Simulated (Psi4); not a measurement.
**AlCNClOF (SMILES O=C=[N][Al]([F])[Cl]): PBE/cc-pVDZ**

Aim: the vertical singlet–triplet gap of AlCNClOF at PBE/cc-pVDZ, from 2 runs. 

Program for the calculation: Psi4 1.11.

1 further run of the same task is left out (set aside as unsound or not needed). Runs told in other sessions of the task aren't counted.

## 1. The system as given

AlCNClOF: 6 atoms, total charge 0, spin state singlet. As SMILES, `O=C=[N][Al]([F])[Cl]`. Geometry: relaxed at PBE0-D4/def2-TZVP. This is one conformer, not always the lowest.

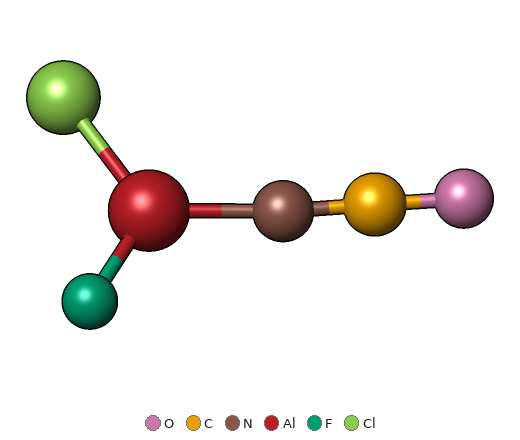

The structure, seen from a chosen angle (oxygen pink, carbon amber, nitrogen brown, aluminium red, fluorine teal, chlorine green).

## 2. Energy and forces at PBE/cc-pVDZ

The input, job.inp:

```
memory 2200 MB

molecule {
  0 1
  O     -3.26166729    -0.56937448     4.44822632
  C     -1.95492168    -0.46241598     2.68643466
  N     -0.60735798    -0.37095324     0.87267552
  Al     1.31298171     0.06254993    -1.76387036
  F      2.60631027    -2.39655067    -3.10368619
  Cl     1.98421243     3.61580197    -3.22727428
  units au
  symmetry c1
  no_reorient
  no_com
}

set {
  basis cc-pVDZ
  puream true
  e_convergence 1e-09
  d_convergence 1e-08
  scf_type pk
  dft_radial_points 99
  dft_spherical_points 590
}

e_tot, wfn = gradient("pbe", return_wfn=True)
oeprop(wfn, "QUADRUPOLE", "DIPOLE", "WIBERG_LOWDIN_INDICES")
print_variables()
```

On the command line:

```bash
$ psi4 job.inp job.out -n 1
```

job.out:

```text
[...]
  Running in c1 symmetry.
[...]
  Nuclear repulsion =  298.716656658185684
[...]
  Multiplicity = 1
[...]
  Nalpha       = 30
  Nbeta        = 30
[...]
    Number of basis functions: 92
[...]
   @RKS iter   1:  -969.77971219485869   -1.24941e-01   1.04875e-02 DIIS/ADIIS
[...]
   @RKS iter  13:  -970.16327013907301   -5.68434e-13   6.92850e-09 DIIS
[...]
    Orbital Energies [Eh]
    ---------------------
    Doubly Occupied:
       1A   -100.685884     2A    -55.484083     3A    -24.262834
       4A    -18.821740     5A    -14.019481     6A    -10.034657
       7A     -9.188157     8A     -7.008958     9A     -7.003859
      10A     -7.002828    11A     -4.020186    12A     -2.626193
      13A     -2.622290    14A     -2.621302    15A     -1.068828
      16A     -1.030385    17A     -0.861382    18A     -0.761965
      19A     -0.521877    20A     -0.451351    21A     -0.423955
      22A     -0.423107    23A     -0.412644    24A     -0.378348
      25A     -0.367423    26A     -0.353455    27A     -0.315110
      28A     -0.309112    29A     -0.282706    30A     -0.275692
[...]
  @RKS Final Energy:  -970.16327013907301
   => Energetics <=
    Nuclear Repulsion Energy =            298.7166566581856841
    One-Electron Energy =               -1935.1912115216557595
    Two-Electron Energy =                 744.1387329018516539
    DFT Exchange-Correlation Energy =     -77.8274481774545563
    Empirical Dispersion Energy =           0.0000000000000000
    VV10 Nonlocal Energy =                  0.0000000000000000
    Total Energy =                       -970.1632701390730062
[...]
  -Total Gradient:
     Atom            X                  Y                   Z
    ------   -----------------  -----------------  -----------------
       1        0.025330682399     0.002228432808    -0.034180700200
       2        0.000107105188    -0.000603522554    -0.000045189252
       3       -0.014977249419     0.000750187190     0.019852108957
       4        0.008626728021    -0.017785525863    -0.008690600264
       5       -0.016169929649     0.030478080702     0.016776828092
       6       -0.002948444865    -0.015076783241     0.006330648602
[...]
 Multipole Moments:
 ------------------------------------------------------------------------------------
     Multipole            Electronic (a.u.)      Nuclear  (a.u.)        Total (a.u.)
 ------------------------------------------------------------------------------------
 L = 1.  Multiply by 2.5417464519 to convert [e a0] to [Debye]
 Dipole X            :        -32.1487502           32.1827917            0.0340415
 Dipole Y            :        -30.6412818           30.7866622            0.1453804
 Dipole Z            :         47.8465703          -47.9140060           -0.0674357
 Magnitude           :                                                    0.1638348
 L = 2.  Multiply by 1.3450342976 to convert [e a0^2] to [Debye ang]
 Quadrupole XX       :       -294.7545231          261.0976208          -33.6569023
 Quadrupole XY       :        -87.9284582           88.6769979            0.7485397
[...]
```

It took 34 s on 1 thread of Intel Xeon 6975P-C (Granite Rapids), shared host; peak memory 1.1 GiB.

## 3. The triplet at the same level

The input, calc.inp:

```
memory 2.2 GB

molecule mol {
  0 3
  O     -1.726000    -0.301300     2.353900
  C     -1.034500    -0.244700     1.421600
  N     -0.321400    -0.196300     0.461800
  Al     0.694800     0.033100    -0.933400
  F      1.379200    -1.268200    -1.642400
  Cl     1.050000     1.913400    -1.707800
  symmetry c1
  no_reorient
  no_com
}

set basis cc-pVDZ
set reference uks
set puream true
set e_convergence 1e-09
set d_convergence 1e-08
set scf_type pk
set dft_radial_points 99
set dft_spherical_points 590
set maxiter 100

E, wfn = gradient("pbe", return_wfn=True)
oeprop(wfn, "MAYER_INDICES", "DIPOLE", "LOWDIN_CHARGES")
```

On the command line:

```bash
$ psi4 calc.inp calc.out -n 1
```

calc.out:

```text
[...]
  Running in c1 symmetry.
[...]
  Nuclear repulsion =  298.716656571062970
[...]
  Multiplicity = 3
[...]
  Nalpha       = 31
  Nbeta        = 29
[...]
    Number of basis functions: 92
[...]
   @UKS iter   1:  -969.27321497969956    3.81556e-01   1.16173e-02 ADIIS/DIIS
[...]
   @UKS iter  48:  -969.94848642872807   -3.86535e-12   4.53540e-09 DIIS
[...]
   @S^2 Observed:                2.004505978E+00
[...]
    Orbital Energies [Eh]
    ---------------------
    Alpha Occupied:
       1A   -100.705330     2A    -55.437220     3A    -24.247609
       4A    -18.875901     5A    -14.090555     6A    -10.044793
       7A     -9.207124     8A     -7.027494     9A     -7.025609
      10A     -7.020518    11A     -3.979899    12A     -2.583389
      13A     -2.582919    14A     -2.582343    15A     -1.079159
      16A     -1.053937    17A     -0.915766    18A     -0.778341
      19A     -0.554059    20A     -0.494623    21A     -0.478779
      22A     -0.462533    23A     -0.405905    24A     -0.380258
      25A     -0.353038    26A     -0.351327    27A     -0.348936
      28A     -0.326553    29A     -0.326314    30A     -0.318059
      31A     -0.081293
[...]
  @UKS Final Energy:  -969.94848642872807
   => Energetics <=
    Nuclear Repulsion Energy =            298.7166565710629698
    One-Electron Energy =               -1934.4966341706015100
    Two-Electron Energy =                 743.6052265957612235
    DFT Exchange-Correlation Energy =     -77.7737354249507291
    Empirical Dispersion Energy =           0.0000000000000000
    VV10 Nonlocal Energy =                  0.0000000000000000
    Total Energy =                       -969.9484864287280743
  UHF NO Occupations:
  HONO-2 :   29  A 1.9989412
  HONO-1 :   30  A 1.0000000
[...]
  -Total Gradient:
     Atom            X                  Y                   Z
    ------   -----------------  -----------------  -----------------
       1        0.054211469448     0.004465270730    -0.073149219520
       2       -0.007197190618     0.000293696075     0.009624270095
       3       -0.020262267092    -0.003273155779     0.027630139543
       4       -0.001086131693    -0.010066034338     0.002766907577
       5       -0.021685150389     0.042832807089     0.022286797917
       6       -0.004011353741    -0.034262635471     0.010883704377
[...]
 Multipole Moments:
 ------------------------------------------------------------------------------------
     Multipole            Electronic (a.u.)      Nuclear  (a.u.)        Total (a.u.)
 ------------------------------------------------------------------------------------
 L = 1.  Multiply by 2.5417464519 to convert [e a0] to [Debye]
 Dipole X            :        -32.6497594           32.1827918           -0.4669676
 Dipole Y            :        -30.4290603           30.7866621            0.3576018
 Dipole Z            :         48.4781657          -47.9140059            0.5641598
 Magnitude           :                                                    0.8149933
[...]
```

It took 64 s on 1 thread of Intel Xeon 6975P-C (Granite Rapids), shared host; peak memory 1.1 GiB.

## 4. What came out

At PBE/cc-pVDZ:

| quantity | value |
| --- | --- |
| singlet: total energy | -970.16327 Eh |
| singlet: dipole moment | 0.42 D |
| singlet: HOMO energy | -7.50 eV |
| singlet: LUMO energy | -1.83 eV |
| singlet: HOMO–LUMO gap | 5.67 eV |
| singlet: largest force on an atom | 2.191 eV/Å |
| triplet: total energy | -969.94849 Eh |
| triplet: dipole moment | 2.07 D |
| triplet: HOMO energy (highest over α and β) | -2.21 eV |
| triplet: ⟨S²⟩ | 2.005 |
| triplet: largest force on an atom | 4.687 eV/Å |
| vertical energy of the triplet above the singlet | 5.845 eV |

In words: At this shape the triplet lies 5.84 eV (564 kJ/mol) above the singlet. The largest force (singlet) is 2.19 eV/Å: the shape isn't a stationary point for this species at this level.
